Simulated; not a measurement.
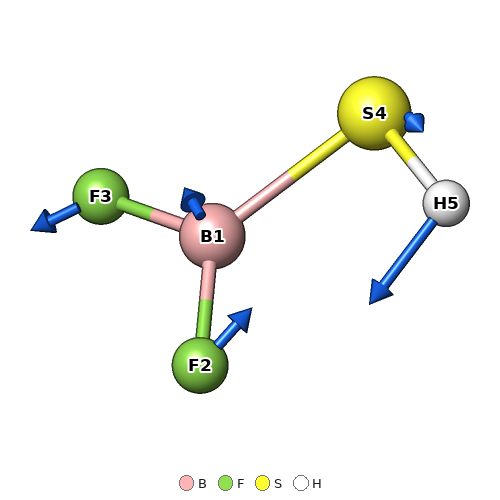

The arrows show one normal mode. Harmonic vibrations computed with RKS PBE0-D4/def2-TZVP at a stationary point of the same level.

**Describe the motion.**

Mostly F–B–S bending.

**Estimate its harmonic wavenumber.**

295 cm⁻¹; it is mode 1 of 9 counted from the lowest.

Run time: the PBE0-D4/def2-TZVP vibrational analysis behind this (5 atoms in its input) took 19 s on 4 threads of Arm Neoverse V2. The host was shared with other jobs. The program was a development build.
